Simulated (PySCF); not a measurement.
**C₅H₆F₃P: a tour of settings**

Aim: see how C₅H₆F₃P (`C#CCP(C)C(F)(F)F`) answers to the choice of functional, basis, grid and SCF options.

Computed with PySCF 2.14.0, with density-fitted response routines of our own, on a single molecule, in the gas phase or a continuum. Atoms are numbered from 0 throughout.

## 1. Starting geometry

15 atoms, charge 0, multiplicity 1; geometry from: GFN2-xTB.

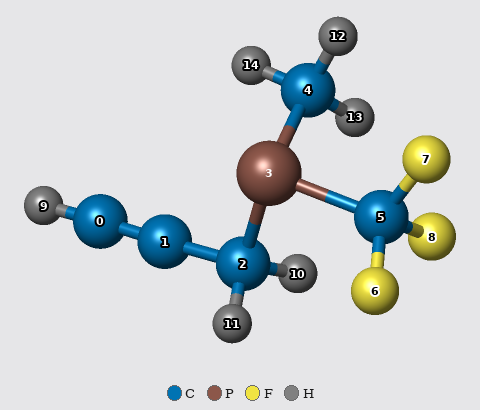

The starting geometry (carbon blue, phosphorus brown, fluorine yellow, hydrogen grey), atoms numbered.

## 2. NMR shieldings: PBE0/pcSseg-1

The job: settings as JSON, then the geometry in Å.

```
{"job": {"kind": "nmr", "xc": "PBE0", "basis": "pcSseg-1"}, "charge": 0, "multiplicity": 1}
C      3.192841    -0.244654     0.033534
C      2.063221    -0.540291    -0.229265
C      0.688584    -0.870014    -0.524649
P     -0.297523     0.706585    -0.705957
C     -0.368925     1.218066     1.063399
C     -1.978304    -0.166302    -0.724065
F     -2.144221    -0.864239    -1.857154
F     -2.981885     0.717956    -0.650942
F     -2.163507    -1.037253     0.286241
H      4.191044    -0.008808     0.252004
H      0.270882    -1.487787     0.278179
H      0.636065    -1.418231    -1.471322
H     -1.078922     2.037079     1.171893
H     -0.655038     0.390971     1.713381
H      0.621276     1.574913     1.342809
```

With the program's defaults for keys left out, this is: GIAO PBE0/pcSseg-1 NMR shielding, non-relativistic, gas phase.

Command:

```sh
> OMP_NUM_THREADS=1 python probes_run.py task.json out
```

One launch serves the whole session: the jobs run in the order shown.

What it wrote:

```text
coarse grid: 14032 points
cycle   1  E = -834.0252783555  dE =  1.271e+00  |g| = 9.215e-01  |ddm| = 3.722e+00
cycle   2  E = -833.8661887000  dE =  1.591e-01  |g| = 1.372e+00  |ddm| = 1.367e+00
cycle   3  E = -834.1793520387  dE = -3.132e-01  |g| = 7.908e-02  |ddm| = 8.125e-01
cycle   4  E = -834.1802759936  dE = -9.240e-04  |g| = 4.935e-02  |ddm| = 1.053e-01
cycle   5  E = -834.1807138172  dE = -4.378e-04  |g| = 2.596e-02  |ddm| = 4.879e-02
cycle   6  E = -834.1808735644  dE = -1.597e-04  |g| = 4.300e-03  |ddm| = 2.106e-02
cycle   7  E = -834.1808782262  dE = -4.662e-06  |g| = 1.017e-03  |ddm| = 4.859e-03
final grid: 135016 points
cycle   8  E = -834.2559211969  dE = -4.861e-05  |g| = 8.757e-03  |ddm| = 4.884e-02
cycle   9  E = -834.2559130524  dE =  8.145e-06  |g| = 1.102e-02  |ddm| = 1.464e-02
cycle  10  E = -834.2559385871  dE = -2.553e-05  |g| = 9.981e-04  |ddm| = 8.022e-03
cycle  11  E = -834.2559387424  dE = -1.552e-07  |g| = 4.801e-04  |ddm| = 1.061e-03
cycle  12  E = -834.2559387880  dE = -4.564e-08  |g| = 2.017e-04  |ddm| = 4.277e-04
cycle  13  E = -834.2559387971  dE = -9.142e-09  |g| = 4.243e-05  |ddm| = 1.587e-04
cycle  14  E = -834.2559387975  dE = -3.724e-10  |g| = 8.994e-06  |ddm| = 4.384e-05
converged SCF energy = -834.2559387975

GIAO shielding tensors (ppm)
atom      isotropic    diamagn.    paramagn.     s11        s22        s33       span
  0 C      108.946     257.580    -148.635     34.330     36.087    256.420    222.089
  1 C      104.631     259.002    -154.371      7.995     10.608    295.291    287.297
  2 C      168.574     253.969     -85.395    155.944    172.822    176.957     21.012
  3 P      351.840     964.961    -613.121    256.342    359.288    439.890    183.548
  4 C      176.754     253.612     -76.859    165.177    173.133    191.950     26.773
  5 C       45.219     250.953    -205.735     35.904     42.139     57.613     21.709
  6 F      248.444     473.719    -225.276    159.762    254.705    330.864    171.103
  7 F      248.495     472.588    -224.093    160.536    254.682    330.268    169.732
  8 F      258.765     476.282    -217.518    172.314    269.031    334.950    162.636
  9 H       30.207      34.004      -3.797     24.662     24.906     41.055     16.393
 10 H       28.915      30.183      -1.269     23.267     30.002     33.475     10.208
 11 H       28.862      27.809       1.052     22.624     29.018     34.943     12.319
 12 H       30.232      29.557       0.675     25.502     27.415     37.780     12.278
 13 H       30.141      31.164      -1.022     25.970     28.873     35.581      9.611
 14 H       30.032      30.622      -0.590     24.865     28.423     36.807     11.943
```

It took 28 s on 1 thread of Intel Xeon 6975P-C, shared host; peak memory 0.93 GiB.

The references, computed at this level on geometries of the same kind, shield at (ppm): ¹H TMS 31.72, ¹³C TMS 186.9, ¹⁹F CFCl3 170.9, ³¹P H3PO4 318.4. Their shielding less the atom's gives the shift. The references are single molecules in the gas phase, so shifts against H2O, NH3, PH3, H3PO4 or CFCl3 are not on the usual liquid scales and can be off by tens of ppm. Atoms listed in one row are averaged.

| atoms | environment | σ (ppm) | δ (ppm) | δ scaled to CDCl3 |
| --- | --- | --- | --- | --- |
| C5 | CF3 carbon | 45.2 | 141.7 | 136.4 |
| C1 | alkyne carbon | 104.6 | 82.3 | 78.4 |
| C0 | terminal alkyne carbon | 108.9 | 78.0 | 74.2 |
| C2 | propargylic sp3 CH2 bonded to P | 168.6 | 18.4 | 16.0 |
| C4 | methyl carbon bonded to P | 176.8 | 10.2 | 8.0 |
| H10, H11 | hydrogen on a propargylic sp3 CH2 bonded to P | 28.89 | 2.83 | 2.77 |
| H12, H13, H14 | hydrogen on a methyl carbon bonded to P | 30.14 | 1.58 | 1.60 |
| H9 | hydrogen on a terminal alkyne carbon | 30.21 | 1.51 | 1.53 |
| P3 | phosphorus bonded to 3 C | 351.8 | -33.5 | – |
| F6, F7, F8 | fluorine of a CF3 group | 251.9 | -81.0 | – |

The scaled column applies a straight-line fit of computed shieldings to shifts measured in CDCl3, and one for carbons that bear F (root-mean-square error 0.16 ppm for H, 1.9 ppm for C).

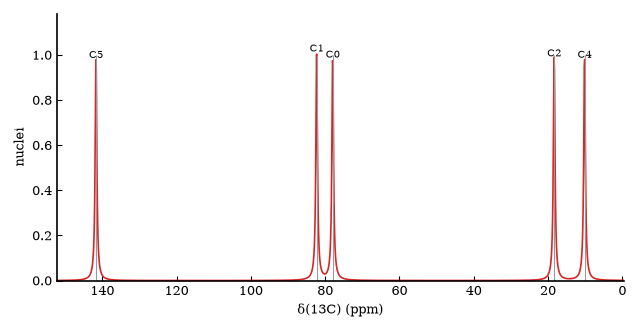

¹³C lines at the computed shifts, without couplings. Lines are broadened to a width of 0.53 ppm (Lorentzian).

Charges from the same density, by scheme (e):

| atoms | Mulliken | IAO | Hirshfeld | ESP fit |
| --- | --- | --- | --- | --- |
| C0 | -0.35 | -0.25 | -0.12 | -0.45 |
| C1 | 0.16 | -0.03 | -0.04 | 0.07 |
| C2 | -0.37 | -0.46 | -0.10 | -0.20 |
| P3 | 0.32 | 0.52 | 0.16 | -0.05 |
| C4 | -0.49 | -0.62 | -0.17 | -0.36 |
| C5 | 0.62 | 0.62 | 0.21 | 0.28 |
| F6, F7, F8 | -0.27 | -0.28 | -0.09 | -0.12 |

Hirshfeld charges:

C0 -0.12; C1 -0.04; C2 -0.10; P3 0.16; C4 -0.17; C5 0.21; F6 -0.10; F7 -0.10; F8 -0.09; H9 0.09; H10 0.05; H11 0.06; H12 0.05; H13 0.04; H14 0.05

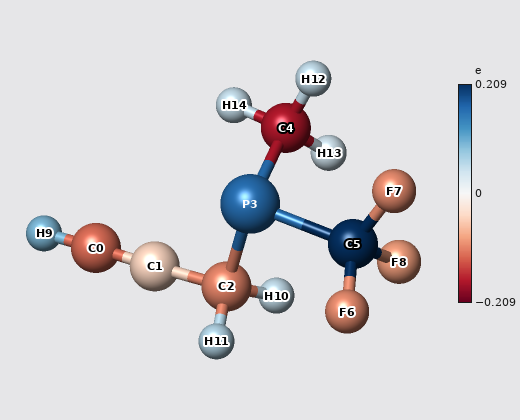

Hirshfeld charges, as colours on the atoms.

Mayer bond orders: C0–C1 2.52, C1–C2 1.10, C2–P3 0.93, P3–C4 0.99, P3–C5 0.90, C5–F6 0.97, C5–F7 0.99, C5–F8 0.95.

Orbitals, density, ELF and potential are computed afterwards from the orbital file.

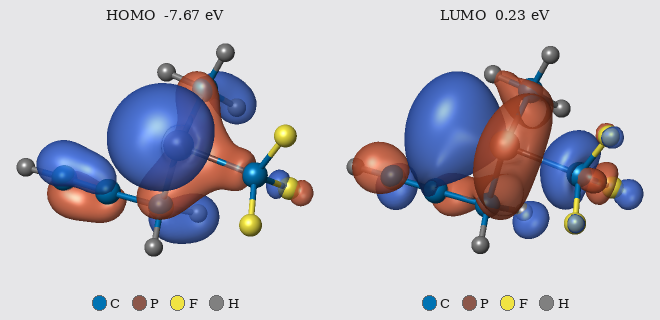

PBE0/pcSseg-1 orbitals near the gap, drawn at the value that encloses 70 % of each; the two colours are the two signs.

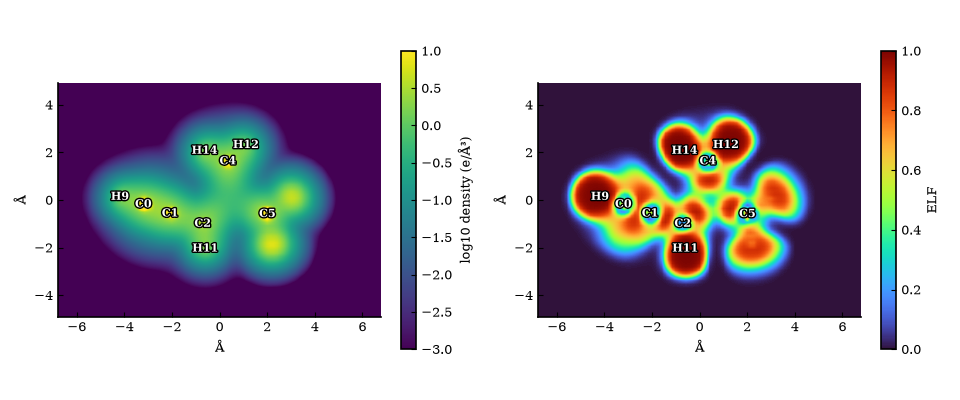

Density (left) and ELF (right) in a plane through or near 9 of the atoms.

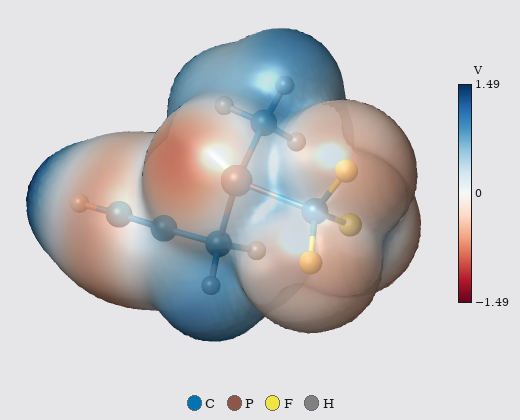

Electrostatic potential on the surface of density 0.002 e/bohr³; red is low, blue high. It runs from -0.64 V near P3 to 1.49 V near H9.

## 3. TDDFT and polarisability: PBE0/def2-SVPD

Same as in step 2 but for these lines:

```diff
@@ -1,2 +1,2 @@
-{"job": {"kind": "nmr", "xc": "PBE0", "basis": "pcSseg-1"}, "charge": 0, "multiplicity": 1}
+{"job": {"kind": "uv", "xc": "PBE0", "basis": "def2-SVPD", "nstates": 6, "ntriplets": 2}, "charge": 0, "multiplicity": 1}
 C      3.192841    -0.244654     0.033534
```

Method: TDDFT PBE0/def2-SVPD, vertical, gas phase, core orbitals frozen in the response.

What it wrote:

```text
coarse grid: 14032 points
cycle   1  E = -833.6174870595  dE =  1.205e+00  |g| = 8.626e-01  |ddm| = 9.633e+00
cycle   2  E = -833.4684212196  dE =  1.491e-01  |g| = 1.281e+00  |ddm| = 2.594e+00
cycle   3  E = -833.7607828628  dE = -2.924e-01  |g| = 7.536e-02  |ddm| = 1.339e+00
cycle   4  E = -833.7617397193  dE = -9.569e-04  |g| = 4.413e-02  |ddm| = 1.972e-01
cycle   5  E = -833.7620861654  dE = -3.464e-04  |g| = 2.492e-02  |ddm| = 9.582e-02
cycle   6  E = -833.7622388765  dE = -1.527e-04  |g| = 3.743e-03  |ddm| = 4.442e-02
cycle   7  E = -833.7622424549  dE = -3.578e-06  |g| = 9.337e-04  |ddm| = 8.060e-03
final grid: 135016 points
cycle   8  E = -833.8684498187  dE = -4.444e-05  |g| = 8.878e-03  |ddm| = 1.591e-01
cycle   9  E = -833.8684409935  dE =  8.825e-06  |g| = 1.114e-02  |ddm| = 2.590e-02
cycle  10  E = -833.8684678803  dE = -2.689e-05  |g| = 1.077e-03  |ddm| = 1.229e-02
cycle  11  E = -833.8684680972  dE = -2.169e-07  |g| = 4.351e-04  |ddm| = 1.989e-03
cycle  12  E = -833.8684681371  dE = -3.997e-08  |g| = 1.803e-04  |ddm| = 7.613e-04
cycle  13  E = -833.8684681446  dE = -7.457e-09  |g| = 4.289e-05  |ddm| = 3.246e-04
cycle  14  E = -833.8684681450  dE = -4.122e-10  |g| = 9.280e-06  |ddm| = 7.046e-05
converged SCF energy = -833.8684681450

Static polarisability (au): isotropic 85.764, principal 68.937 79.445 108.910

Singlet excitations
state   eV       nm        f      main configurations
  1   6.5409    189.6   0.01048   H->L 0.45, H-1->L 0.13, H-1->L+4 0.11
  2   6.5647    188.9   0.02210   H->L+1 0.30, H->L 0.30, H-2->L+1 0.15
  3   6.7313    184.2   0.09350   H->L+1 0.47, H->L 0.15
  4   6.8265    181.6   0.01155   H-1->L+1 0.21, H->L+2 0.18, H->L+4 0.11
  5   6.9362    178.7   0.01118   H-2->L+1 0.29, H-1->L 0.29, H->L+1 0.11
  6   7.1263    174.0   0.00229   H-1->L 0.41, H-1->L+1 0.19, H-1->L+4 0.10

Triplet excitations (Tamm-Dancoff, eV): 5.2171 5.3350
```

It took 43 s on 1 thread of Intel Xeon 6975P-C, shared host; peak memory 0.97 GiB.

The orbitals next to the gap, with their largest atomic shares:

| orbital | eV | atoms |
| --- | --- | --- |
| HOMO−3 | -10.05 | P3 22 %, C4 21 %, C5 15 % |
| HOMO−2 | -8.29 | C0 37 %, C1 37 %, P3 8 % |
| HOMO−1 | -8.17 | C0 36 %, C1 34 %, P3 8 % |
| HOMO | -7.65 | P3 51 %, C2 11 %, C4 9 % |
| LUMO | 0.06 | P3 33 %, C5 9 %, C2 9 % |
| LUMO+1 | 0.21 | P3 30 %, C0 14 %, C1 12 % |
| LUMO+2 | 0.67 | C1 16 %, H11 15 %, C0 14 % |

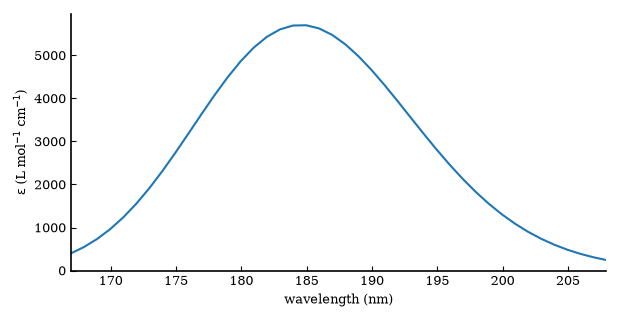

Absorption spectrum: each of the 6 states is a Gaussian band of 0.4 eV half-width at 1/e. Beyond the last state computed it falls off for lack of states.

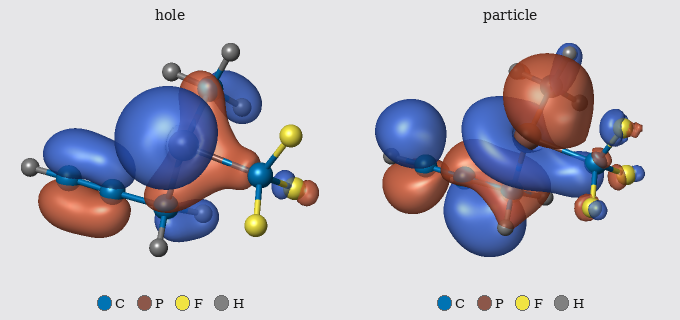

Leading natural transition orbitals of singlet state 3: the electron leaves the hole (left) for the particle orbital (right).

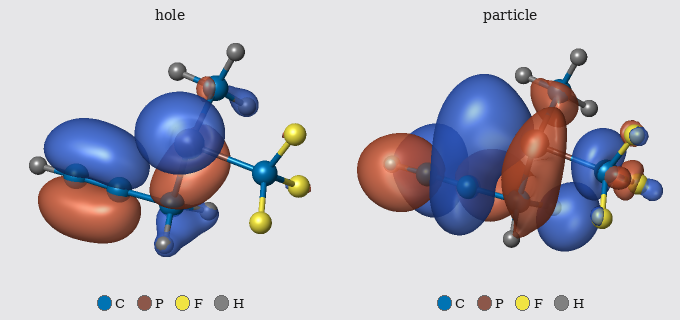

Leading natural transition orbitals of singlet state 1: the electron leaves the hole (left) for the particle orbital (right).

Further results of this job:

| property | computed |
| --- | --- |
| dipole moment (D) | 2.13 |
| polarisability (Å³) | 12.71 |
| HOMO–LUMO gap (eV) | 7.72 |
| −ε(HOMO) (eV) | 7.65 |

## 4. Shielding tensors: LC-wPBE/pcSseg-1 in chloroform

Same as in step 3 but for these lines:

```diff
@@ -1,2 +1,2 @@
-{"job": {"kind": "uv", "xc": "PBE0", "basis": "def2-SVPD", "nstates": 6, "ntriplets": 2}, "charge": 0, "multiplicity": 1}
+{"job": {"kind": "nmr", "xc": "LC-wPBE", "basis": "pcSseg-1", "solvent": "chloroform", "pop": true}, "charge": 0, "multiplicity": 1}
 C      3.192841    -0.244654     0.033534
```

Method: GIAO LC-wPBE/pcSseg-1 NMR shielding, non-relativistic, IEF-PCM chloroform.

What it wrote:

```text
coarse grid: 14032 points
cycle   1  E = -834.2136328272  dE =  1.557e+00  |g| = 1.010e+00  |ddm| = 3.657e+00
cycle   2  E = -834.2286551501  dE = -1.502e-02  |g| = 1.109e+00  |ddm| = 1.121e+00
cycle   3  E = -834.4102707847  dE = -1.816e-01  |g| = 6.363e-02  |ddm| = 5.185e-01
cycle   4  E = -834.4112242054  dE = -9.534e-04  |g| = 2.703e-02  |ddm| = 9.806e-02
cycle   5  E = -834.4114036613  dE = -1.795e-04  |g| = 5.562e-03  |ddm| = 4.104e-02
cycle   6  E = -834.4114143220  dE = -1.066e-05  |g| = 2.425e-03  |ddm| = 1.223e-02
cycle   7  E = -834.4114158950  dE = -1.573e-06  |g| = 9.650e-04  |ddm| = 3.590e-03
final grid: 135016 points
cycle   8  E = -834.5152343291  dE = -8.278e-05  |g| = 1.429e-02  |ddm| = 6.399e-02
cycle   9  E = -834.5152285212  dE =  5.808e-06  |g| = 1.424e-02  |ddm| = 1.360e-02
cycle  10  E = -834.5152586584  dE = -3.014e-05  |g| = 8.000e-04  |ddm| = 6.024e-03
cycle  11  E = -834.5152580992  dE =  5.592e-07  |g| = 2.620e-04  |ddm| = 9.214e-04
cycle  12  E = -834.5152581184  dE = -1.926e-08  |g| = 6.115e-05  |ddm| = 3.739e-04
cycle  13  E = -834.5152581197  dE = -1.328e-09  |g| = 1.921e-05  |ddm| = 1.029e-04
cycle  14  E = -834.5152581199  dE = -1.917e-10  |g| = 1.009e-05  |ddm| = 6.113e-05
converged SCF energy = -834.5152581199

GIAO shielding tensors (ppm)
atom      isotropic    diamagn.    paramagn.     s11        s22        s33       span
  0 C      107.311     255.857    -148.546     30.501     32.293    259.141    228.640
  1 C      103.485     262.140    -158.655      5.346      7.617    297.493    292.147
  2 C      176.269     253.875     -77.606    164.465    181.023    183.319     18.854
  3 P      351.835     965.339    -613.504    244.400    359.067    452.039    207.638
  4 C      182.380     254.019     -71.638    172.201    179.255    195.685     23.484
  5 C       47.587     252.387    -204.800     38.598     45.495     58.667     20.069
  6 F      258.456     474.338    -215.882    169.498    268.857    337.013    167.515
  7 F      258.858     473.150    -214.292    170.385    269.352    336.836    166.451
  8 F      265.948     476.829    -210.881    179.116    278.533    340.196    161.079
  9 H       29.911      33.666      -3.755     24.217     24.423     41.091     16.874
 10 H       29.044      30.230      -1.185     23.308     29.924     33.902     10.594
 11 H       29.017      27.762       1.255     22.599     28.859     35.594     12.996
 12 H       30.165      29.504       0.661     25.168     27.224     38.103     12.936
 13 H       30.108      31.304      -1.196     25.725     28.818     35.780     10.054
 14 H       30.054      30.633      -0.578     24.674     28.247     37.242     12.569
```

Wall time 27 s (1 thread of Intel Xeon 6975P-C, shared host); peak memory 1 GiB.

In short: δ C5 144.1, C1 88.2, C0 84.3, C2 15.4, H10 2.73, H9 1.85 ppm (means over like atoms).

(Continued in part 2 of 2.)
